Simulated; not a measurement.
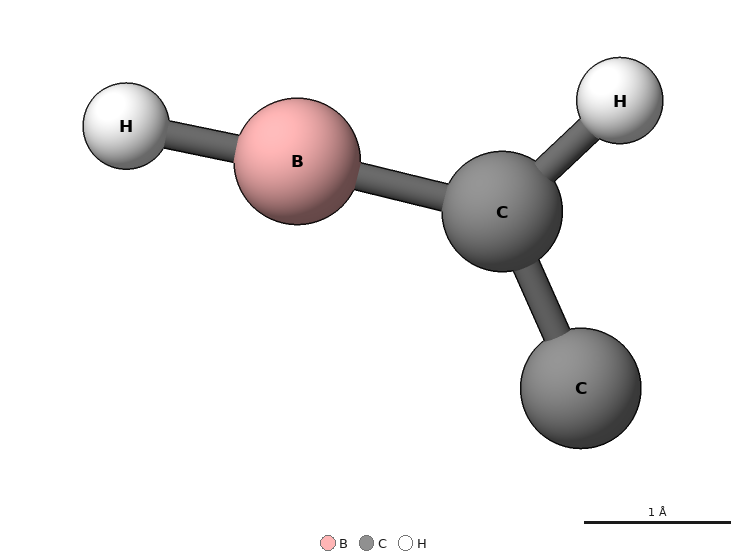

The picture shows a molecular structure as a ball-and-stick model.

The species has charge +1 and is a spin singlet. The geometry was computed by an optimisation with PBE-D4/def2-SVP. No frequency run is at hand to confirm it as a minimum.

Count the atoms of each element.

C₂H₂B⁺, 5 atoms: 2 carbon, 2 hydrogen and 1 boron.

How many atoms are distinct by symmetry?

5: 1 B, 1 C, 1 C, 1 H, 1 H.

Time and hardware: the run behind this (5 atoms in its input) took 3.5 s (wall time) on 2 threads of Arm Neoverse V2. The host was shared, so the time is rough. The program was a development build.
